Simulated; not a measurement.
# CaSi2N3: a trial structure relaxed, part 2 of 4

Aim: relax a trial structure of CaSi2N3 and see where it ends.

DFT PBE, scalar-relativistic, plane waves, PAW.

## 4. A loose first relaxation

input.yaml reads:

```yaml
crystal:
  lattice:
    - [3.90728581, 0.0, 0.0]
    - [-1.95364291, 3.38380878, 0.0]
    - [0.0, 0.0, 6.61468719]
  atoms:
    - { symbol: Ca, position: [0.0, 0.0, 0.5] }
    - { symbol: Si, position: [0.0, 0.0, 0.18536821] }
    - { symbol: Si, position: [0.0, 0.0, 0.81463179] }
    - { symbol: "N", position: [0.5, 0.0, 0.5] }
    - { symbol: "N", position: [0.0, 0.5, 0.5] }
    - { symbol: "N", position: [0.5, 0.5, 0.5] }
basis:
  ecutwfc: 420
kpoints:
  mp_grid: { grid: [6, 6, 4] }
hamiltonian:
  xc: pbe
scf:
  occupations: { method: gaussian, width: 0.1 }
  lower_state_search: "off"
output:
  forces: true
  stress: true
  eigenvalues: true
relax:
  adjacent_minimum: "off"
  f_tol: 0.04
  max_steps: 70
  cell: { stress_tol: 0.4 }
```

The run is started by

```bash
$ dft run input.yaml --threads 1 --pin off --max-ram 2560MiB --backend cpu --events-out ev --progress --plain --runs-dir out
```

The program printed:

```text
Warning: RAYON_NUM_THREADS=1 ignored (pool sized by the plan → 1); use --threads N
Engine: dft, aarch64-unknown-linux-gnu
Pseudopotentials: kind: paw
Pseudopotential: Ca, paw, valence charge 10, recommended cutoff 420 eV (normal), Ca.paw
Pseudopotential: Si, paw, valence charge 4, recommended cutoff 420 eV (normal), Si.paw
Pseudopotential: N, paw, valence charge 5, recommended cutoff 420 eV (normal), N.paw
Functional definition: PBE
  parameter kappa = 0.804
  parameter beta = 0.06672455060314922
  exchange = pbe_x(kappa = kappa, mu = beta*pi^2/3)
  correlation = pbe_c(beta = beta)
Crystal: 6 atoms, lattice volume = 87.456 Å³
Basis set: ecut = 420 eV, 1715 PW (Γ), exchange–correlation on 54×54×90 points (8 copies of the dense FFT grid, shifted against one another)
Bands: 23, of which v1, the nominal top of the filled ones, is band 17 counted from 1 (16 counted from 0)
Symmetry: 24 space group operations
Space group: P6/mmm (ITA 191), of the structure as read, at distance tolerance 4.4e-5 Å
k-points: 21 of 144
Non-local potential: Ca, projectors of the file, l = 0: 3, l = 1: 2, l = 2: 2
Non-local potential: Si, projectors of the file, l = 0: 2, l = 1: 2, l = 2: 2
Non-local potential: N, projectors of the file, l = 0: 2, l = 1: 2, l = 2: 1
PAW form: soft (Blöchl's): semilocal exchange-correlation on the pseudo side does not see the compensation charge
PAW one-centre angular grid: Ca, 110 points (default); XC on 64 Gauss nodes
PAW one-centre angular grid: Si, 110 points (default); XC on 64 Gauss nodes
PAW one-centre angular grid: N, 110 points (default); XC on 64 Gauss nodes
Initial density: superposition of atomic densities (neutral atoms: chi_scale 0, normalization atom), corrected by the library's trained network
Initial wavefunctions: pseudopotential atomic-orbital guess
Functional: x = pbe(κ = 0.804, μ = 0.2195149727645171), c = pbe(β = 0.06672455060314922)
SCF iter   1: F=—  HF=-4220.469495 eV  |F-HF|=—  |Δ(HF+E_count)|=         —  Δρ=3.02e-2  dr2=2.60e0  ethr=1.77e-3  ⟨swp⟩=7.0  Hψ=2650  notcnv=0
preconditioner: auto → Resta (q_TF=auto, 2.319 Å⁻¹)  ε∞=5.4  [insulator: Δε(μ)=0.114 eV  Ē_g=10.586 eV  σ=0.100 eV  W_gap=0.57  n_scr=22 (ndim 8)  ℏωp=22.1 eV  f_vac=0.000  D(μ)=2.54/eV (n_scr^D=22)  ε∞_Penn≈5.4]
SCF iter   2: F=—  HF=-4220.285071 eV  |F-HF|=—  |Δ(HF+E_count)|=   1.84e-1  Δρ=9.81e-3  dr2=2.53e-1  ethr=1.77e-3  ⟨swp⟩=2.0  Hψ=694  notcnv=0  defer=13
SCF iter   3: F=—  HF=-4220.264739 eV  |F-HF|=—  |Δ(HF+E_count)|=   2.03e-2  Δρ=2.55e-3  dr2=1.36e-2  ethr=7.68e-4  ⟨swp⟩=1.1  Hψ=462  notcnv=0  defer=17
SCF iter   4: F=—  HF=-4220.264378 eV  |F-HF|=—  |Δ(HF+E_count)|=   3.62e-4  Δρ=6.11e-4  dr2=2.63e-4  ethr=4.11e-5  ⟨swp⟩=1.1  Hψ=462  notcnv=0  defer=17
SCF iter   5: F=—  HF=-4220.264581 eV  |F-HF|=—  |Δ(HF+E_count)|=   2.04e-4  Δρ=2.09e-4  dr2=7.78e-5  ethr=7.96e-7  ⟨swp⟩=2.2  Hψ=695  notcnv=0  defer=17
SCF iter   6: F=—  HF=-4220.264619 eV  |F-HF|=—  |Δ(HF+E_count)|=   3.77e-5  Δρ=4.41e-5  dr2=1.85e-6  ethr=2.36e-7  ⟨swp⟩=1.7  Hψ=481  notcnv=0  defer=18
SCF iter   7: F=—  HF=-4220.264620 eV  |F-HF|=—  |Δ(HF+E_count)|=   5.31e-7  Δρ=1.06e-5  dr2=1.19e-7  ethr=5.60e-9  ⟨swp⟩=2.4  Hψ=770  notcnv=0  defer=19
SCF iter   8: F=-4220.264620 eV  HF=-4220.264620 eV  |F-HF|=6.22e-9  |Δ(HF+E_count)|=   7.97e-8  Δρ=2.27e-6  dr2=1.28e-8  ethr=3.03e-10  ⟨swp⟩=8.4  Hψ=2184  notcnv=0
SCF 1 converged in 8 iterations: F = -4220.264620 eV  dr2 = 1.28e-8
relax step   1: F+E_penalty+E_count = -4220.26461983 eV  Δ(F+E_penalty+E_count) = +0.000e0 eV  max|allowed force component| = 6.724e0 eV/Å  Δτ_max = 0.0000 Å  P = +41.327 GPa  Ω = 87.456 Å³  (8 SCF iters, dr2 threshold 1.00e-7 eV, accepted)
Crystal: 6 atoms, lattice volume = 100.393 Å³
Basis set: ecut = 420 eV, 1955 PW (Γ), exchange–correlation on 54×54×90 points (8 copies of the dense FFT grid, shifted against one another)
Initial density: handed on by an earlier stage of this run
Initial wavefunctions: those handed on with the density
SCF iter   1: F=—  HF=-4224.779989 eV  |F-HF|=—  |Δ(HF+E_count)|=         —  Δρ=4.79e-2  dr2=9.44e0  ethr=3.10e-3  ⟨swp⟩=7.4  Hψ=2332  notcnv=0
preconditioner: auto → Kerker (q_TF=auto, 2.267 Å⁻¹)  [metal: Δε(μ)=0.044 eV  Ē_g=9.864 eV  σ=0.100 eV  W_gap=0.24  n_scr=22 (ndim 8)  ℏωp=20.6 eV  f_vac=0.000  D(μ)=2.49/eV (n_scr^D=22)]
SCF iter   2: F=—  HF=-4224.179753 eV  |F-HF|=—  |Δ(HF+E_count)|=   6.00e-1  Δρ=1.79e-2  dr2=1.68e0  ethr=3.10e-3  ⟨swp⟩=2.2  Hψ=762  notcnv=0  defer=19
SCF iter   3: F=—  HF=-4224.070587 eV  |F-HF|=—  |Δ(HF+E_count)|=   1.09e-1  Δρ=6.33e-3  dr2=3.72e-2  ethr=3.10e-3  ⟨swp⟩=1.9  Hψ=505  notcnv=0  defer=19
SCF iter   4: F=—  HF=-4224.070155 eV  |F-HF|=—  |Δ(HF+E_count)|=   4.32e-4  Δρ=1.90e-3  dr2=1.03e-2  ethr=1.13e-4  ⟨swp⟩=2.3  Hψ=917  notcnv=0  defer=22
SCF iter   5: F=—  HF=-4224.070144 eV  |F-HF|=—  |Δ(HF+E_count)|=   1.09e-5  Δρ=5.95e-4  dr2=1.31e-3  ethr=3.13e-5  ⟨swp⟩=1.0  Hψ=459  notcnv=0  defer=22
SCF iter   6: F=—  HF=-4224.070185 eV  |F-HF|=—  |Δ(HF+E_count)|=   4.11e-5  Δρ=2.29e-4  dr2=2.02e-4  ethr=3.98e-6  ⟨swp⟩=2.0  Hψ=679  notcnv=0  defer=22
SCF iter   7: F=—  HF=-4224.070336 eV  |F-HF|=—  |Δ(HF+E_count)|=   1.51e-4  Δρ=4.79e-5  dr2=6.56e-6  ethr=6.13e-7  ⟨swp⟩=2.0  Hψ=535  notcnv=0  defer=22
SCF iter   8: F=—  HF=-4224.070338 eV  |F-HF|=—  |Δ(HF+E_count)|=   2.16e-6  Δρ=1.92e-5  dr2=8.58e-7  ethr=1.99e-8  ⟨swp⟩=2.0  Hψ=639  notcnv=0  defer=22
SCF iter   9: F=-4224.070338 eV  HF=-4224.070338 eV  |F-HF|=3.29e-8  |Δ(HF+E_count)|=   2.13e-8  Δρ=5.41e-6  dr2=6.55e-8  ethr=1.82e-9  ⟨swp⟩=8.7  Hψ=2025  notcnv=0
the search or the solves at the SCF's close seem to have found levels that the self-consistency loop had missed (the run counts 4). By its estimate they hold under 1e-12 electrons; where the run keeps them, the occupations were computed again with them
SCF 2 converged in 9 iterations: F = -4224.070338 eV  dr2 = 6.55e-8
relax step   2: F+E_penalty+E_count = -4224.07033842 eV  Δ(F+E_penalty+E_count) = -3.806e0 eV  max|allowed force component| = 3.001e0 eV/Å  Δτ_max = 0.1404 Å  P = +21.213 GPa  Ω = 100.393 Å³  energy of the carried Pulay correction = -2.108e-2 eV  (9 SCF iters, dr2 threshold 6.00e-7 eV, accepted)
Crystal: 6 atoms, lattice volume = 111.985 Å³
Basis set: ecut = 420 eV, 2167 PW (Γ), exchange–correlation on 54×54×90 points (8 copies of the dense FFT grid, shifted against one another)
SCF iter   1: F=—  HF=-4226.002126 eV  |F-HF|=—  |Δ(HF+E_count)|=         —  Δρ=3.75e-2  dr2=7.50e0  ethr=3.10e-3  ⟨swp⟩=6.7  Hψ=2130  notcnv=0
preconditioner: auto → Kerker (q_TF=auto, 2.226 Å⁻¹)  [metal: Δε(μ)=0.041 eV  Ē_g=9.578 eV  σ=0.100 eV  W_gap=0.22  n_scr=22 (ndim 8)  ℏωp=19.5 eV  f_vac=0.004  D(μ)=5.80/eV (n_scr^D=42)]
SCF iter   2: F=—  HF=-4225.650053 eV  |F-HF|=—  |Δ(HF+E_count)|=   3.52e-1  Δρ=1.46e-2  dr2=1.35e0  ethr=3.10e-3  ⟨swp⟩=1.4  Hψ=662  notcnv=0  defer=1
SCF iter   3: F=—  HF=-4225.566943 eV  |F-HF|=—  |Δ(HF+E_count)|=   8.31e-2  Δρ=3.95e-3  dr2=3.37e-2  ethr=3.10e-3  ⟨swp⟩=1.3  Hψ=475  notcnv=0  defer=1
SCF iter   4: F=—  HF=-4225.565828 eV  |F-HF|=—  |Δ(HF+E_count)|=   1.11e-3  Δρ=1.71e-3  dr2=2.02e-3  ethr=1.02e-4  ⟨swp⟩=2.6  Hψ=892  notcnv=0  defer=22
SCF iter   5: F=—  HF=-4225.565953 eV  |F-HF|=—  |Δ(HF+E_count)|=   1.25e-4  Δρ=5.41e-4  dr2=3.98e-4  ethr=6.12e-6  ⟨swp⟩=1.0  Hψ=494  notcnv=0  defer=22
SCF iter   6: F=—  HF=-4225.566546 eV  |F-HF|=—  |Δ(HF+E_count)|=   5.92e-4  Δρ=1.51e-4  dr2=4.21e-5  ethr=1.21e-6  ⟨swp⟩=2.0  Hψ=647  notcnv=0  defer=22
SCF iter   7: F=—  HF=-4225.566565 eV  |F-HF|=—  |Δ(HF+E_count)|=   1.97e-5  Δρ=3.89e-5  dr2=2.41e-6  ethr=1.27e-7  ⟨swp⟩=2.0  Hψ=640  notcnv=0  defer=22
SCF iter   8: F=-4225.566566 eV  HF=-4225.566566 eV  |F-HF|=2.56e-9  |Δ(HF+E_count)|=   1.13e-6  Δρ=7.96e-6  dr2=1.02e-7  ethr=1.82e-9  ⟨swp⟩=8.3  Hψ=2178  notcnv=0
the search or the solves at the SCF's close seem to have found levels that the self-consistency loop had missed (the run counts 1). By its estimate they hold under 1e-12 electrons; where the run keeps them, the occupations were computed again with them
SCF 3 converged in 8 iterations: F = -4225.566566 eV  dr2 = 1.02e-7
relax step   3: F+E_penalty+E_count = -4225.56656636 eV  Δ(F+E_penalty+E_count) = -1.496e0 eV  max|allowed force component| = 3.716e-1 eV/Å  Δτ_max = 0.0983 Å  P = +10.976 GPa  Ω = 111.985 Å³  energy of the carried Pulay correction = -3.767e-2 eV  (8 SCF iters, dr2 threshold 6.00e-7 eV, accepted)
[... from here on, the SCF cycles and remarks between the steps are left out ...]
relax step   4: F+E_penalty+E_count = -4226.07472677 eV  Δ(F+E_penalty+E_count) = -5.082e-1 eV  max|allowed force component| = 6.321e-1 eV/Å  Δτ_max = 0.0144 Å  P = +3.945 GPa  Ω = 122.237 Å³  energy of the carried Pulay correction = -5.084e-2 eV  (7 SCF iters, dr2 threshold 6.00e-7 eV, accepted)
relax step   5: F+E_penalty+E_count = -4226.20344226 eV  Δ(F+E_penalty+E_count) = -1.287e-1 eV  max|allowed force component| = 1.369e-1 eV/Å  Δτ_max = 0.0413 Å  P = +0.427 GPa  Ω = 129.894 Å³  energy of the carried Pulay correction = -5.989e-2 eV  (7 SCF iters, dr2 threshold 6.00e-7 eV, accepted)
relax step   6: F+E_penalty+E_count = -4226.20730805 eV  Δ(F+E_penalty+E_count) = -3.866e-3 eV  max|allowed force component| = 4.357e-2 eV/Å  Δτ_max = 0.0011 Å  P = -0.075 GPa  Ω = 130.970 Å³  energy of the carried Pulay correction = -6.111e-2 eV  (6 SCF iters, dr2 threshold 6.00e-7 eV, accepted)
relax step   7: F+E_penalty+E_count = -4226.20760604 eV  Δ(F+E_penalty+E_count) = -2.980e-4 eV  max|allowed force component| = 6.709e-4 eV/Å  Δτ_max = 0.0006 Å  P = -0.000 GPa  Ω = 130.840 Å³  energy of the carried Pulay correction = -6.096e-2 eV  (6 SCF iters, dr2 threshold 1.19e-7 eV, accepted)
relax step   8: F+E_penalty+E_count = -4226.65769674 eV  Δ(F+E_penalty+E_count) = -4.501e-1 eV  max|allowed force component| = 7.645e-3 eV/Å  Δτ_max = 0.0000 Å  P = +3.236 GPa  Ω = 130.840 Å³  stress off target by 4.65e0 GPa  SCF on the basis re-selected at this cell (its energy is not comparable with the rows above)  (8 SCF iters)
relax step   9: F+E_penalty+E_count = -4226.77602930 eV  Δ(F+E_penalty+E_count) = -1.183e-1 eV  max|allowed force component| = 1.203e-2 eV/Å  Δτ_max = 0.0264 Å  P = +0.694 GPa  Ω = 140.174 Å³  energy of the carried Pulay correction = -1.557e-2 eV  (7 SCF iters, dr2 threshold 6.00e-7 eV, accepted)
relax step  10: F+E_penalty+E_count = -4226.78600260 eV  Δ(F+E_penalty+E_count) = -9.973e-3 eV  max|allowed force component| = 5.869e-2 eV/Å  Δτ_max = 0.0254 Å  P = +0.128 GPa  Ω = 144.861 Å³  energy of the carried Pulay correction = -2.666e-2 eV  (6 SCF iters, dr2 threshold 6.00e-7 eV, accepted)
relax step  11: F+E_penalty+E_count = -4226.78535175 eV  Δ(F+E_penalty+E_count) = +6.508e-4 eV  max|allowed force component| = 2.460e-2 eV/Å  Δτ_max = 0.0027 Å  P = -0.030 GPa  Ω = 145.205 Å³  energy of the carried Pulay correction = -2.754e-2 eV  (5 SCF iters, dr2 threshold 2.15e-7 eV, accepted)
Basis set: ecut = 420 eV, 2855 PW (Γ), exchange–correlation on 60×60×120 points (8 copies of the dense FFT grid, shifted against one another)
iter 1 solved again at ethr=3.76e-6 eV; its pass at ethr=3.10e-3 eV (dr2=1.24e-3 eV) is discarded
SCF iter   1: F=—  HF=-4226.820626 eV  |F-HF|=—  |Δ(HF+E_count)|=         —  Δρ=6.75e-4  dr2=7.19e-4  ethr=3.76e-6  ⟨swp⟩=2.7  Hψ=3498  notcnv=0
preconditioner: auto → LDOS  [metal: Δε(μ)=0.022 eV  Ē_g=6.571 eV  σ=0.100 eV  W_gap=0.12  n_scr=22 (ndim 8)  ℏωp=15.4 eV  f_vac=0.017  D(μ)=7.94/eV (n_scr^D=68)  β→1.0]
SCF iter   2: F=—  HF=-4226.820978 eV  |F-HF|=—  |Δ(HF+E_count)|=   3.52e-4  Δρ=1.80e-4  dr2=8.12e-5  ethr=2.18e-6  ⟨swp⟩=2.6  Hψ=698  notcnv=0
SCF iter   3: F=—  HF=-4226.820984 eV  |F-HF|=—  |Δ(HF+E_count)|=   5.68e-6  Δρ=1.61e-5  dr2=2.15e-7  ethr=2.46e-7  ⟨swp⟩=1.6  Hψ=591  notcnv=0
SCF iter   4: F=—  HF=-4226.820985 eV  |F-HF|=—  |Δ(HF+E_count)|=   1.26e-6  Δρ=6.31e-6  dr2=1.88e-7  ethr=1.16e-11  ⟨swp⟩=6.5  Hψ=2256  notcnv=0
SCF iter   5: F=—  HF=-4226.820985 eV  |F-HF|=—  |Δ(HF+E_count)|=   6.83e-9  Δρ=1.34e-6  dr2=5.01e-9  ethr=5.70e-10  ⟨swp⟩=1.0  Hψ=483  notcnv=0
SCF iter   6: F=-4226.820985 eV  HF=-4226.820985 eV  |F-HF|=7.64e-11  |Δ(HF+E_count)|=   3.02e-9  Δρ=2.19e-7  dr2=9.80e-11  ethr=1.16e-11  ⟨swp⟩=4.0  Hψ=1430  notcnv=0
SCF 12 converged in 6 iterations: F = -4226.820985 eV  dr2 = 9.80e-11
relax step  12: F+E_penalty+E_count = -4226.82098482 eV  Δ(F+E_penalty+E_count) = -3.563e-2 eV  max|allowed force component| = 2.365e-2 eV/Å  Δτ_max = 0.0000 Å  P = +0.064 GPa  Ω = 145.205 Å³  stress off target by 2.61e-1 GPa  SCF on the basis re-selected at this cell (its energy is not comparable with the rows above)  (6 SCF iters)
basis re-selected at this cell: Δ(F+E_penalty+E_count) = -3.563e-2 eV, ΔP = +0.094 GPa vs the last step (what re-selecting the basis moved, of the pressure what is left beyond the Pulay correction that the steps carried, after the strain that the cell walked since its last selection, with what the two solves' SCF thresholds leave and, on support functions, any second-order correction that the steps lacked; it is no measure of the basis error at this ecutwfc). The dense FFT grid was sized anew with the basis: this SCF ran on 30×30×60 points, the steps before it on 30×30×54, so part of this shift can come from that change (see relax.cell in the input reference). This SCF's stress stands 2.61e-1 GPa from its target on what of the cell is left free (relax.cell.stress_tol is 4.00e-1 GPa) and its largest allowed force component is 2.37e-2 eV/Å (relax.f_tol is 4.00e-2 eV/Å): within both
SCF converged after 6 iterations
Free energy (F): -4226.820985 eV
Harris-Foulkes:  -4226.820985 eV  (|F-HF|=7.64e-11)
Internal energy: -4226.781394 eV  (E = F + TS)
E sigma→0 (E₀):  -4226.801189 eV
Entropy (-TS):   -0.039591 eV (-6.598 meV/atom)
Fermi energy:    1.813678 eV
--- Per-component energies (eV) ---
  E_band       = -249.302861
  E_kinetic    = 715.598115
  E_local      = -3277.573460  (includes V_loc(G=0)·N_el)
  E_nonlocal   = 259.149397
  E_hartree    = 1324.907348
  E_xc         = -415.451915
  E_vxc        = -476.573049  (∫ρ·V_xc dr)
  E_paw        = -2259.317739  (= ΣΔE_a)
  E_vpaw       = -119.718302  (= ΣTr[D̂ρ^β])
  E_aug_tail   = 0.000241  (compensation charges beyond the density's cutoff)
  E_ewald      = -574.093381
  E_smearing   = -0.039591  (= −TS)
  E_closure    = 0.000000  (closes the sum)
  Σ components = -4226.820985   (vs F -4226.820985, Δ=0.00e0)
--- Forces (eV/Å), atoms counted from 1 ---
  atom   1  Ca     0.00000000     0.00000000     0.00000000
  atom   2  Si     0.00000000     0.00000000    -0.02365392
  atom   3  Si     0.00000000     0.00000000     0.02365392
  atom   4  N      0.00000000     0.00000000     0.00000000
  atom   5  N     -0.00000000    -0.00000000     0.00000000
  atom   6  N      0.00000000    -0.00000000     0.00000000
  max |Σ_I F_I| component: 7.03e-30 eV/Å
--- Stress (GPa, compression-positive) ---
       -0.033970      -0.000000       0.000000
        0.000000      -0.033970       0.000000
        0.000000       0.000000       0.261129
  P = ⅓ Tr σ = 0.0644 GPa (0.644 kbar)
--- Band table (eV; the first three rows and the last of 21) ---
  k-point 0: bands = ["-35.4956", "-16.8802", "-16.8802", "-16.7329", "-13.0844", "-9.3113", "-9.3113", "-6.4253", "-3.2185", "-3.0200", "-0.4982", "-0.1425", "-0.1425", "0.7576", "2.1333", "2.1333", "2.6524", "2.6524", "3.8779", "5.1013", "5.1013", "5.6841", "5.6841"]
  k-point 1: bands = ["-35.4956", "-16.8802", "-16.8802", "-16.7330", "-13.0843", "-9.3113", "-9.3113", "-6.4237", "-3.2186", "-2.9775", "-0.8392", "-0.1418", "-0.1418", "1.2463", "2.1326", "2.1326", "2.6337", "2.6337", "3.8780", "5.1952", "5.1952", "5.6867", "5.6867"]
  k-point 2: bands = ["-35.4956", "-16.8802", "-16.8802", "-16.7330", "-13.0843", "-9.3113", "-9.3113", "-6.4221", "-3.2185", "-2.9298", "-1.0858", "-0.1410", "-0.1410", "1.6742", "2.1319", "2.1319", "2.6157", "2.6157", "3.8779", "5.2966", "5.2966", "5.6903", "5.6903"]
  k-point 20: bands = ["-35.4887", "-17.2063", "-17.2063", "-16.7182", "-10.8031", "-10.8031", "-9.3770", "-5.9698", "-2.3889", "-0.5563", "-0.5563", "-0.2886", "-0.0737", "-0.0737", "1.2218", "1.2228", "1.2228", "2.4115", "2.4115", "2.4410", "3.6338", "3.6338", "4.2217"]
--- Relaxed structure (10 steps of the walk, 10 accepted, 2 SCFs on fresh bases) ---
  F+E_penalty+E_count = -4226.82098482 eV   max|allowed force component| = 2.365e-2 eV/Å   (the final SCF, on the basis selected at the relaxed cell)
  cell:  # Å, volume = 145.2048 Å³
    - [4.443464055888751, 3.2828865640088605e-9, 0.0]
    - [-2.2217320307874386, 3.8481527515612517, 0.0]
    - [0.0, 0.0, 8.49193901823894]
  atoms:
    - { symbol: Ca, position: [3.8020537030653273e-35, 3.359627338564599e-35, 0.5] }
    - { symbol: Si, position: [-2.8246049382291664e-34, -2.1303989825721884e-34, 0.13318865830333476] }
    - { symbol: Si, position: [4.818760839596373e-35, 1.8537237917159973e-34, 0.8668113416966652] }
    - { symbol: N, position: [0.5, 0.0, 0.5] }
    - { symbol: N, position: [0.0, 0.5, 0.5] }
    - { symbol: N, position: [0.5, 0.5000000000000001, 0.5] }
```

Run time: 44 s. Hardware: 1 thread of Arm Neoverse V1, shared host; peak memory 0.38 GiB.

Relaxation path:

```csv
step,E - E(step 1) (eV/cell),largest force component (eV/Å),pressure (GPa),volume (Å³)
1,0.0000,6.7236,41.33,87.46
2,-3.8057,3.0007,21.21,100.39
3,-5.3019,0.3716,10.98,111.99
4,-5.8101,0.6321,3.95,122.24
5,-5.9388,0.1369,0.43,129.89
6,-5.9427,0.0436,-0.07,130.97
7,-5.9430,0.0007,0.00,130.84
8,-6.3931,0.0076,3.24,130.84
9,-6.5114,0.0120,0.69,140.17
10,-6.5214,0.0587,0.13,144.86
11,-6.5207,0.0246,-0.03,145.20
12,-6.5564,0.0237,0.06,145.20
```

Step 1 is the start. Steps 8, 12 each repeat the geometry before them on a plane-wave basis chosen anew, so the energy can jump there without any move.

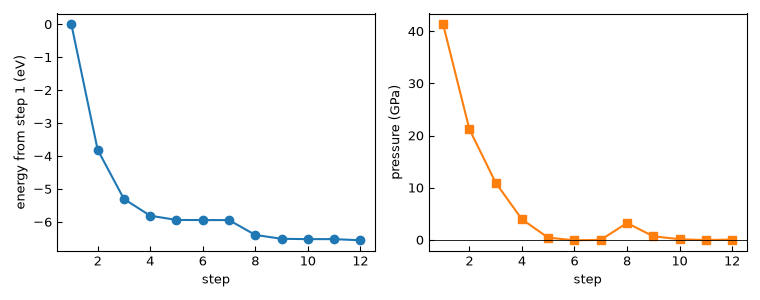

Energy and pressure along the relaxation.

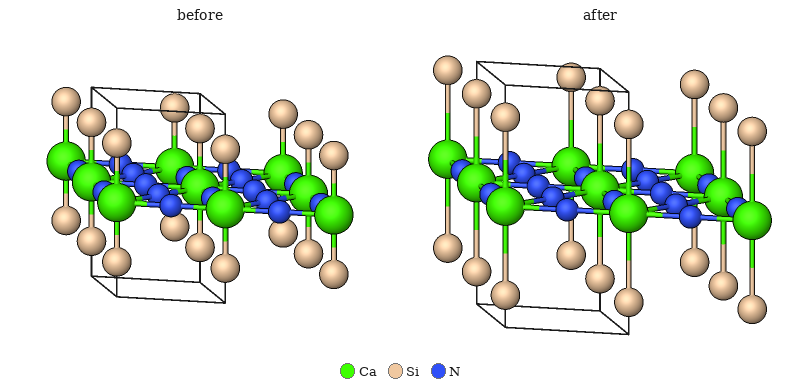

The structure before (left) and after (right) the relaxation, drawn at the same scale.

|  | before | after | change |
| --- | --- | --- | --- |
| a (Å) | 3.907 | 4.443 | +13.7 % |
| b (Å) | 3.907 | 4.443 | +13.7 % |
| c (Å) | 6.615 | 8.492 | +28.4 % |
| volume (Å³/atom) | 14.58 | 24.20 | +66.0 % |
| shortest distance (Å) | 1.954 | 2.222 | +13.7 % |
| space group (0.01 Å) | P6/mmm | P6/mmm | same |

Forces and stress were held to the start's 24 operations: a distortion of lower symmetry was not tested.

## 5. Spin check on a coarse mesh

input.yaml reads:

```yaml
crystal:
  lattice:
    - [4.4434640559, 0.0, 0.0]
    - [-2.2217320279, 3.8481527532, 0.0]
    - [0.0, 0.0, 8.4919390182]
  atoms:
    - { symbol: Ca, position: [0.0, 0.0, 0.5] }
    - { symbol: Si, position: [0.0, 0.0, 0.1331886583] }
    - { symbol: Si, position: [0.0, 0.0, 0.8668113417] }
    - { symbol: "N", position: [0.5, 0.0, 0.5], spin: 1.0 }
    - { symbol: "N", position: [0.0, 0.5, 0.5], spin: 1.0 }
    - { symbol: "N", position: [0.5, 0.5, 0.5], spin: 1.0 }
basis:
  ecutwfc: 420
kpoints:
  mp_grid: { grid: [6, 6, 2] }
hamiltonian:
  xc: pbe
scf:
  occupations: { method: gaussian, width: 0.1 }
  lower_state_search: "off"
output:
  forces: true
  stress: true
  eigenvalues: true
  populations: true
magnetization:
  spin_polarized: true
```

The run is started by

```bash
$ dft run input.yaml --threads 1 --pin off --max-ram 2560MiB --backend cpu --events-out ev --progress --plain --runs-dir out
```

The program printed, cut to the lines that bear on the results:

```text
[...]
SCF converged after 17 iterations
Magnetization: 1.8201 μB (17.4101 up, 15.5899 down)
Absolute magnetization: 1.8563 μB (∫|ρ↑−ρ↓|, with the PAW one-centre terms)
Spin contamination: 0.1339 ħ² per cell (⟨S²⟩ above its minimum at these occupations)
[...]
        0.000000      -0.000000       0.492436
  P = ⅓ Tr σ = 0.4696 GPa (4.696 kbar)
--- Band table (eV; the first three rows and the last of 28) ---
[... band rows left out ...]
[...]
--- Löwdin populations: 6 sites ---
  site symbol       q [e]    m [muB]
     0     Ca      8.3210     0.0029
     1     Si      3.9523     0.0048
     2     Si      3.9523     0.0048
     3      N      5.4643     0.6061
     4      N      5.4643     0.6061
     5      N      5.4643     0.6061
  spilling = 0.011561 (of n_electrons = 33.000000)
```

Wall time 12 s (1 thread of Arm Neoverse V1, shared host); peak memory 0.4 GiB.

By site:

```tsv
atom	moment in the atom's sphere (μB)	Löwdin electrons
Ca1	0.00	8.32
Si2	0.01	3.95
Si3	0.01	3.95
N4	0.50	5.46
N5	0.50	5.46
N6	0.50	5.46
```

The Löwdin counts miss 0.38 of the 33 electrons, which the atomic orbitals do not span, so they are no charges.

The same cell is solved with trial moments on N. The largest site moment that stays is 0.50 μB and the cell's total 1.82 μB. The workflow keeps spin only above 0.25 μB on a site, so spin is kept from here on.

[end of part 2 of 4]
